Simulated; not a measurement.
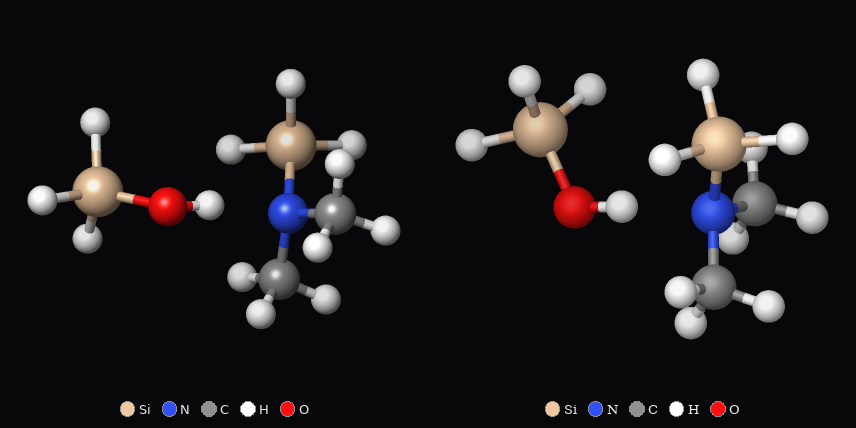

Source: calculation with the program.

The same structure drawn twice, from different directions.

Description:

The species is C₂H₁₃NOSi₂. Judged by distances it falls into 2 fragments: C2H9NSi, H4OSi. This geometry has C1 symmetry. Coordination, clear cases only: 2 Si tetrahedral; 2 C tetrahedral; 1 O bent.

The PBE0-D4/def2-TZVP run behind this (19 atoms in its input) took 44 s (wall time) on one NVIDIA H100 GPU, with 4 threads of AMD EPYC 7R13. The host and GPU were shared, and the program was a development build.
